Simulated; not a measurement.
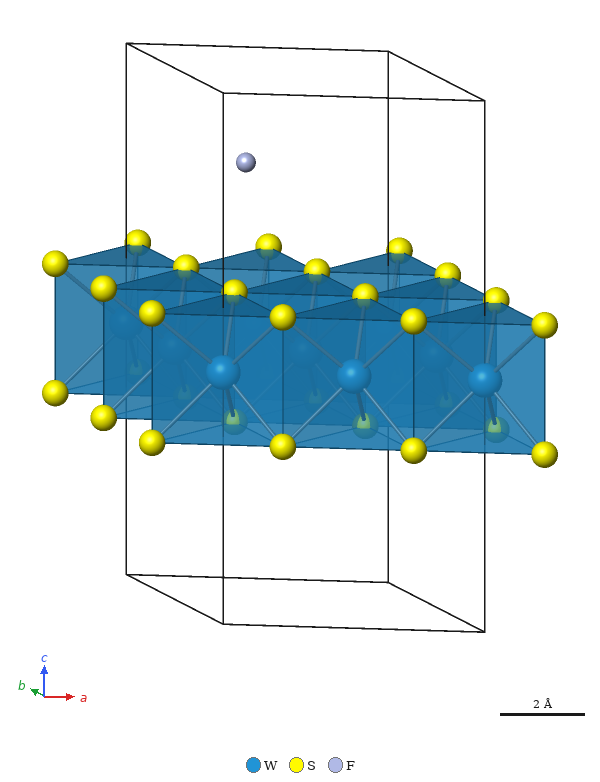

The structure as given in the input (polyhedral view of the cell of the calculation, with the vacuum cut short, seen slightly off an axis; polyhedra are completed across the faces of the cell).

**W$_{4}$S$_{8}$F: single-point calculation (part 1 of 2)**

The run: single-point calculation of W$_{4}$S$_{8}$F (slab, 13 atoms in the cell). Method and program: DFT PBE+D3(BJ), scalar-relativistic, plane waves, PAW, PAW set soft_1, spin-polarised.

Figures and captions count atoms from 1; the log counts them from 0 in places.

The program's output
```
Engine: dft, aarch64-unknown-linux-gnu
Pseudopotentials: kind: paw
Pseudopotential: W, paw, valence charge 14, recommended cutoff 420 eV (normal), [file]
Pseudopotential: S, paw, valence charge 6, recommended cutoff 420 eV (normal), [file]
Pseudopotential: F, paw, valence charge 7, recommended cutoff 420 eV (normal), [file]
Functional definition: PBE
  parameter kappa = 0.804
  parameter beta = 0.06672455060314922
  exchange = pbe_x(kappa = kappa, mu = beta*pi^2/3)
  correlation = pbe_c(beta = beta)
Crystal: 13 atoms, lattice volume = 700.356 Å³
Basis set: ecut = 420 eV, 13699 PW (Γ), exchange–correlation on 90×90×288 points (8 copies of the dense FFT grid, shifted against one another)
Bands: 69, of which v1, the nominal top of the filled ones, is band 56 counted from 1 (55 counted from 0)
Symmetry: 6 space group operations
k-points: 7 of 36 (time reversal used)
Non-local potential: W, projectors of the file, l = 0: 3, l = 1: 2, l = 2: 2, l = 3: 1
Non-local potential: S, projectors of the file, l = 0: 2, l = 1: 2, l = 2: 1
Non-local potential: F, projectors of the file, l = 0: 2, l = 1: 2, l = 2: 1
PAW form: soft (Blöchl's): semilocal exchange-correlation on the pseudo side does not see the compensation charge
PAW one-centre angular grid: W, 590 points (default); XC on 64 Gauss nodes
PAW one-centre angular grid: S, 110 points (default); XC on 64 Gauss nodes
PAW one-centre angular grid: F, 110 points (default); XC on 64 Gauss nodes
Starting moments: Σ|m| = 1 μB on 1 of 13 sites
Initial wavefunctions: pseudopotential atomic-orbital guess
Functional: x = pbe(κ = 0.804, μ = 0.2195149727645171), c = pbe(β = 0.06672455060314922)
SCF iter   1: F=—  HF=-49580.099054 eV  |F-HF|=—  |Δ(HF+E_count)|=         —  Δρ=2.82e-2 (↑1.36e-2 ↓2.82e-2)  dr2=1.44e1  dr2_m=9.60e-1  M=0.107 μB ∫|m|=0.197 μB  β_m=0.34  ethr=3.10e-3  p=-0.000 e·Å  D=-3.89e-7 V/Å  ΔV_dip=0.00 eV  dr2_dipole=1.83e0  V_vac-E_F(+/−)=7.01/7.01 eV  ⟨swp⟩=11.6  Hψ=5370  notcnv=0
Mixer restart at iter 1: flushing history
efield: sawtooth ramp at fractional position 0.8245 (placed from the atoms, in the widest stretch of the axis that holds none; the zero of the levels goes with the place), width 0.0400; the density the first Hamiltonian is built on has a dipole p = -0.000 e·Å; the dipole correction subtracts the counter field D = -3.89e-7 V/Å, which shifts the + side's vacuum level by +0.00 eV against the − side's; the planar-averaged density in the ramp window peaks in size at 6.5e-7 e/Å³
preconditioner: auto → Resta (q_TF=auto, 2.007 Å⁻¹)  ε∞=3.2  [insulator: Δε(μ)=0.054 eV  Ē_g=8.347 eV  σ=0.050 eV  W_gap=0.54  n_scr=84 (ndim 8)  ℏωp=12.3 eV  f_vac=0.635  D(μ)=8.61/eV (n_scr^D=50)  ε∞_Penn≈3.2  vacuum switching on, ρ_ref=5.1e-3 e/Å³]
spin=Collinear: Resta preconditioning applied to the charge; magnetization (m = ρ↑ − ρ↓) channel mixes plain (no charge-response kernel on spin).
SCF iter   2: F=—  HF=-49579.677749 eV  |F-HF|=—  |Δ(HF+E_count)|=   4.21e-1  Δρ=9.50e-3 (↑9.50e-3 ↓9.48e-3)  dr2=3.72e0  dr2_m=4.08e-3  M=0.740 μB ∫|m|=0.755 μB  β_m=0.31  ethr=3.10e-3  p=-0.507 e·Å  D=-1.31e-1 V/Å  ΔV_dip=2.65 eV  dr2_dipole=1.85e-1  V_vac-E_F(+/−)=8.95/6.29 eV  ⟨swp⟩=3.2  Hψ=1900  notcnv=0  defer=94
preconditioner: auto → LDOS  [metal: Δε(μ)=0.024 eV  Ē_g=8.463 eV  σ=0.050 eV  W_gap=0.26  n_scr=84 (ndim 8)  ℏωp=12.5 eV  f_vac=0.635  D(μ)=20.06/eV (n_scr^D=134)]
spin=Collinear: LDOS preconditioning applied to the charge; magnetization (m = ρ↑ − ρ↓) channel mixes plain (no charge-response kernel on spin).
density mixer auto → msr1: a metal under ldos (density of states about μ 0.79 of a free-electron gas's, 84 screened modes)
SCF iter   3: F=—  HF=-49579.115825 eV  |F-HF|=—  |Δ(HF+E_count)|=   5.62e-1  Δρ=5.74e-3 (↑5.74e-3 ↓5.67e-3)  dr2=9.70e-1  dr2_m=8.49e-3  M=0.690 μB ∫|m|=0.708 μB  β_m=0.49  ethr=3.10e-3  p=-0.531 e·Å  D=-1.37e-1 V/Å  ΔV_dip=2.78 eV  dr2_dipole=2.26e-2  V_vac-E_F(+/−)=8.78/6.00 eV  ⟨swp⟩=2.0  Hψ=1208  notcnv=0  defer=84
SCF iter   4: F=—  HF=-49578.942029 eV  |F-HF|=—  |Δ(HF+E_count)|=   1.74e-1  Δρ=2.06e-3 (↑1.49e-3 ↓2.06e-3)  dr2=5.77e-2  dr2_m=4.34e-3  M=0.732 μB ∫|m|=0.750 μB  β_m=0.66  ethr=8.74e-4  p=-0.596 e·Å  D=-1.54e-1 V/Å  ΔV_dip=3.12 eV  dr2_dipole=5.77e-4  V_vac-E_F(+/−)=8.84/5.72 eV  ⟨swp⟩=3.5  Hψ=1919  notcnv=0  defer=84
SCF iter   5: F=—  HF=-49579.035301 eV  |F-HF|=—  |Δ(HF+E_count)|=         —  Δρ=1.26e-2 (↑8.66e-4 ↓1.26e-2)  dr2=2.88e-1  dr2_m=2.66e-1  M=0.846 μB ∫|m|=0.893 μB  β_m=1.00  ethr=5.20e-5  p=-0.592 e·Å  D=-1.53e-1 V/Å  ΔV_dip=3.10 eV  dr2_dipole=5.00e-3  V_vac-E_F(+/−)=8.83/5.73 eV  ⟨swp⟩=2.5  Hψ=1886  notcnv=0  defer=84  κ⁻¹=9.4e-4(r=3)
SCF iter   6: F=—  HF=-49578.986242 eV  |F-HF|=—  |Δ(HF+E_count)|=   4.91e-2  Δρ=3.81e-3 (↑2.23e-3 ↓3.81e-3)  dr2=3.84e-1  dr2_m=1.00e-2  M=0.896 μB ∫|m|=0.949 μB  β_m=0.66  ethr=4.50e-5  p=-0.608 e·Å  D=-1.57e-1 V/Å  ΔV_dip=3.18 eV  dr2_dipole=8.50e-2  V_vac-E_F(+/−)=8.75/5.56 eV  ⟨swp⟩=3.4  Hψ=2318  notcnv=0  defer=84
SCF iter   7: F=—  HF=-49579.007396 eV  |F-HF|=—  |Δ(HF+E_count)|=   2.12e-2  Δρ=1.18e-3 (↑9.73e-4 ↓1.18e-3)  dr2=1.22e-1  dr2_m=4.64e-4  M=0.814 μB ∫|m|=0.872 μB  β_m=0.50  ethr=4.50e-5  p=-0.516 e·Å  D=-1.33e-1 V/Å  ΔV_dip=2.70 eV  dr2_dipole=9.13e-3  V_vac-E_F(+/−)=8.56/5.86 eV  ⟨swp⟩=3.0  Hψ=2157  notcnv=0  defer=84
SCF iter   8: F=—  HF=-49578.992067 eV  |F-HF|=—  |Δ(HF+E_count)|=   1.53e-2  Δρ=6.14e-4 (↑3.70e-4 ↓6.14e-4)  dr2=2.03e-3  dr2_m=3.96e-4  M=0.819 μB ∫|m|=0.875 μB  β_m=0.56  ethr=4.50e-5  p=-0.542 e·Å  D=-1.40e-1 V/Å  ΔV_dip=2.83 eV  dr2_dipole=1.18e-4  V_vac-E_F(+/−)=8.55/5.72 eV  ⟨swp⟩=2.1  Hψ=1545  notcnv=0  defer=84
SCF iter   9: F=—  HF=-49578.993934 eV  |F-HF|=—  |Δ(HF+E_count)|=   1.87e-3  Δρ=4.95e-4 (↑1.20e-4 ↓4.95e-4)  dr2=6.69e-4  dr2_m=4.05e-4  M=0.808 μB ∫|m|=0.865 μB  β_m=0.78  ethr=1.83e-6  p=-0.540 e·Å  D=-1.40e-1 V/Å  ΔV_dip=2.83 eV  dr2_dipole=6.44e-5  V_vac-E_F(+/−)=8.55/5.72 eV  ⟨swp⟩=2.3  Hψ=1528  notcnv=0  defer=84
SCF iter  10: F=—  HF=-49578.994682 eV  |F-HF|=—  |Δ(HF+E_count)|=   7.48e-4  Δρ=2.21e-4 (↑1.21e-4 ↓2.21e-4)  dr2=1.40e-3  dr2_m=4.49e-5  M=0.809 μB ∫|m|=0.865 μB  β_m=0.60  ethr=6.02e-7  p=-0.544 e·Å  D=-1.40e-1 V/Å  ΔV_dip=2.84 eV  dr2_dipole=1.71e-4  V_vac-E_F(+/−)=8.56/5.72 eV  ⟨swp⟩=2.5  Hψ=1527  notcnv=0  defer=84
SCF iter  11: F=—  HF=-49578.994589 eV  |F-HF|=—  |Δ(HF+E_count)|=   9.23e-5  Δρ=4.29e-5 (↑3.11e-5 ↓4.29e-5)  dr2=4.66e-5  dr2_m=7.41e-7  M=0.810 μB ∫|m|=0.866 μB  β_m=0.59  ethr=6.02e-7  p=-0.546 e·Å  D=-1.41e-1 V/Å  ΔV_dip=2.86 eV  dr2_dipole=4.22e-6  V_vac-E_F(+/−)=8.57/5.72 eV  ⟨swp⟩=2.1  Hψ=1475  notcnv=0  defer=84
SCF iter  12: F=—  HF=-49578.994586 eV  |F-HF|=—  |Δ(HF+E_count)|=   2.99e-6  Δρ=9.80e-6 (↑7.00e-6 ↓9.80e-6)  dr2=1.40e-6  dr2_m=1.27e-7  M=0.810 μB ∫|m|=0.867 μB  β_m=0.77  ethr=4.20e-8  p=-0.547 e·Å  D=-1.41e-1 V/Å  ΔV_dip=2.86 eV  dr2_dipole=6.00e-8  V_vac-E_F(+/−)=8.58/5.72 eV  ⟨swp⟩=2.0  Hψ=1533  notcnv=0  defer=84
SCF iter  13: F=—  HF=-49578.994589 eV  |F-HF|=—  |Δ(HF+E_count)|=   2.48e-6  Δρ=6.34e-6 (↑3.17e-6 ↓6.34e-6)  dr2=8.88e-7  dr2_m=6.15e-8  M=0.811 μB ∫|m|=0.867 μB  β_m=0.66  ethr=1.26e-9  p=-0.547 e·Å  D=-1.41e-1 V/Å  ΔV_dip=2.86 eV  dr2_dipole=7.93e-8  V_vac-E_F(+/−)=8.58/5.72 eV  ⟨swp⟩=3.3  Hψ=2200  notcnv=0  defer=84
SCF iter  14: F=—  HF=-49578.994589 eV  |F-HF|=—  |Δ(HF+E_count)|=   8.67e-8  Δρ=2.54e-6 (↑1.69e-6 ↓2.54e-6)  dr2=1.83e-7  dr2_m=1.37e-8  M=0.811 μB ∫|m|=0.867 μB  β_m=0.67  ethr=8.00e-10  p=-0.547 e·Å  D=-1.41e-1 V/Å  ΔV_dip=2.86 eV  dr2_dipole=2.90e-8  V_vac-E_F(+/−)=8.58/5.72 eV  ⟨swp⟩=2.2  Hψ=1453  notcnv=0  defer=84
SCF iter  15: F=—  HF=-49578.994589 eV  |F-HF|=—  |Δ(HF+E_count)|=   1.14e-7  Δρ=1.35e-6 (↑7.34e-7 ↓1.35e-6)  dr2=1.79e-8  dr2_m=4.39e-9  M=0.811 μB ∫|m|=0.867 μB  β_m=0.61  ethr=1.65e-10  p=-0.547 e·Å  D=-1.41e-1 V/Å  ΔV_dip=2.86 eV  dr2_dipole=1.47e-9  V_vac-E_F(+/−)=8.58/5.72 eV  ⟨swp⟩=2.0  Hψ=1431  notcnv=0  defer=84
SCF iter  16: F=—  HF=-49578.994589 eV  |F-HF|=—  |Δ(HF+E_count)|=   1.42e-8  Δρ=3.77e-6 (↑4.22e-7 ↓3.77e-6)  dr2=1.45e-7  dr2_m=2.53e-8  M=0.810 μB ∫|m|=0.867 μB  β_m=0.80  ethr=1.61e-11  p=-0.547 e·Å  D=-1.41e-1 V/Å  ΔV_dip=2.86 eV  dr2_dipole=2.84e-8  V_vac-E_F(+/−)=8.58/5.72 eV  ⟨swp⟩=3.2  Hψ=1874  notcnv=0  defer=84
SCF iter  17: F=-49578.994589 eV  HF=-49578.994589 eV  |F-HF|=1.40e-9  |Δ(HF+E_count)|=   2.50e-9  Δρ=5.87e-7 (↑1.63e-7 ↓5.87e-7)  dr2=5.52e-9  dr2_m=6.30e-10  M=0.811 μB ∫|m|=0.867 μB  ethr=1.61e-11  p=-0.547 e·Å  D=-1.41e-1 V/Å  ΔV_dip=2.86 eV  dr2_dipole=9.45e-10  V_vac-E_F(+/−)=8.58/5.72 eV  ⟨swp⟩=13.4  Hψ=4214  notcnv=0
SCF 1 converged in 17 iterations: F = -49578.994589 eV  dr2 = 5.52e-9
  greatest PAW one-centre occupation: 0.999 electrons in one spin orbital (limit 2), on the W atom at site 0 (counted from 0), in its partial waves of l = 0
```

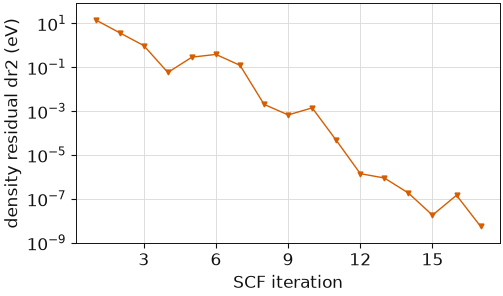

Convergence of the self-consistent field: density residual dr2 against the SCF iteration. The residual falls unevenly and jumps up by a factor of two or more 3 times on the way down.

```
SCF converged after 17 iterations
Magnetization: 0.8105 μB (55.9053 up, 55.0947 down)
Absolute magnetization: 0.8683 μB (∫|ρ↑−ρ↓|, with the PAW one-centre terms)
Spin contamination: 0.0319 ħ² per cell (⟨S²⟩ above its minimum at these occupations)
Per-site moments (μB) at R_I (Å): [(0.03404620161856837, 0.9943961743958781), (0.007147467357812666, 0.9943961743958779), (0.007147467357812536, 0.9943961743958781), (0.0071474673578126625, 0.9943961743958781), (0.011382759403130183, 0.9943961749420049), (0.011382759403130218, 0.9943961749420049), (0.006331970539883724, 0.9943961749420049), (0.011382759403130195, 0.9943961749420052), (6.80724626835729e-5, 0.9943961743958781), (6.807246268351134e-5, 0.9943961743958781), (0.0016128514818896488, 0.9943961743958779), (6.807246268356326e-5, 0.9943961743958781), (0.6681499875116956, 1.3784957008908314)]
Free energy (F): -49578.994589 eV
Harris-Foulkes:  -49578.994589 eV  (|F-HF|=1.40e-9)
Internal energy: -49578.987596 eV  (E = F + TS)
E sigma→0 (E₀):  -49578.991093 eV
Entropy (-TS):   -0.006993 eV (-0.538 meV/atom)
Fermi energy:    -1.676424 eV
Dipole field:    D = -0.141259 V/Å  (p = -0.546731 e·Å, saw-weighted, corrected)
Work function:   Φ+ = 8.5764 eV   Φ− = 5.7157 eV
Levels:          The Fermi level and band energies are counted from a zero that moves with the ramp; work functions are not
--- Per-component energies (eV) ---
  E_band       = -2118.489178
  E_kinetic    = 2726.781558
  E_local      = -66017.009069  (includes V_loc(G=0)·N_el)
  E_nonlocal   = 263.157535
  E_hartree    = 31703.230393
  E_xc         = -1857.566210
  E_vxc        = -1683.984868  (∫ρ·V_xc dr)
  E_paw        = -39382.566166  (= ΣΔE_a)
  E_vpaw       = -796.362696  (= ΣTr[D̂ρ^β])
  E_aug_tail   = 0.001297  (compensation charges beyond the density's cutoff)
  E_efield     = 0.038615  (sawtooth field / dipole correction)
  E_vefield    = -17.547467  (∫n·V_field dr)
  E_ewald      = 22988.730612
  E_disp       = -3.786161  (pairwise vdW)
  E_smearing   = -0.006993  (= −TS)
  E_closure    = 0.000000  (closes the sum)
  Σ components = -49578.994589   (vs F -49578.994589, Δ=0.00e0)
--- Forces (eV/Å), atoms counted from 1 ---
  atom   1  W      0.00000000     0.00000000     0.02200069
  atom   2  W      0.02526719     0.01458802     0.06417871
  atom   3  W     -0.00000000    -0.02917604     0.06417871
  atom   4  W     -0.02526719     0.01458802     0.06417871
  atom   5  S      0.00000000     0.08038576     0.04980259
  atom   6  S      0.06961611    -0.04019288     0.04980259
  atom   7  S      0.00000000    -0.00000000     0.05783640
  atom   8  S     -0.06961611    -0.04019288     0.04980259
  atom   9  S     -0.00000000    -0.00001115    -0.00361090
  atom  10  S     -0.00000965     0.00000557    -0.00361090
  atom  11  S     -0.00000000    -0.00000000     0.01049877
  atom  12  S      0.00000965     0.00000557    -0.00361090
  atom  13  F      0.00000000     0.00000000    -0.42142349
  max |Σ_I F_I| component: 2.36e-5 eV/Å
--- Band table (eV; the first three rows and the last of 14) ---
```

Time and hardware: a run of the PBE+D3(BJ) single point behind this (13 atoms in its input) took 38 s (wall time) on 2 threads of Intel Xeon Platinum 8488C (Sapphire Rapids), with a peak memory of 1.4 GiB. Launch command: `dft run input.yaml --threads 2 --pin off --max-ram 6144MiB --backend cpu --events-out ev --progress --plain --runs-dir out`. The host was shared with other jobs. The program was a development build.
